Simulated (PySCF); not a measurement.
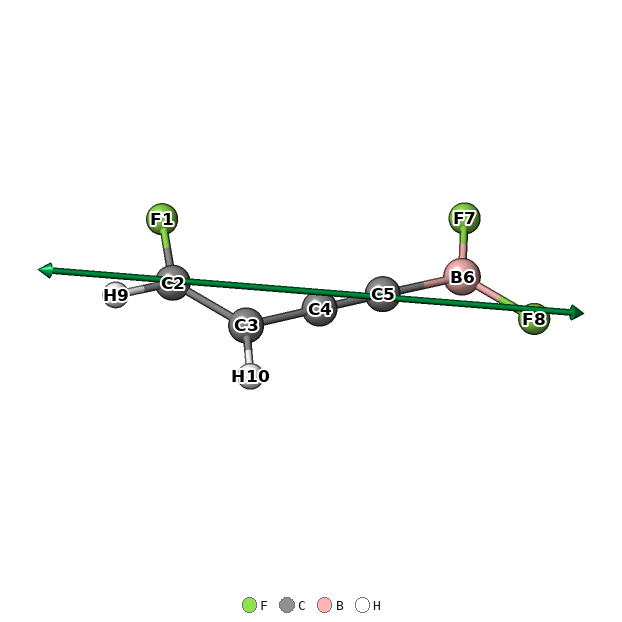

The double arrow shows the direction of the transition dipole to excited singlet state 2 (its length means nothing). Computed geometry: GFN2-xTB optimisation. No frequency run is at hand to confirm it as a minimum. Level of theory: TDDFT CAM-B3LYP/def2-SVPD, vertical, gas phase, core orbitals frozen in the response (PySCF 2.14.0).

> How is the transition polarised?

In the molecular plane, close to the long direction F1···F8.

> Where does the transition lie, and how strong is it?

5.13 eV (242 nm), oscillator strength 0.35, mainly HOMO → LUMO (weight 0.84); transition dipole 4.27 D.

The geometry is semi-empirical. Around B such bond lengths and angles can be off by a tenth of an ångström or more and by several degrees, and values that hang on the shape move with them.

Timing: the TDDFT CAM-B3LYP/def2-SVPD run behind this (10 atoms in its input) took 48 s of wall time on one thread of Arm Neoverse N1, with a peak memory of 0.87 GiB. The host was shared, so the time is rough.
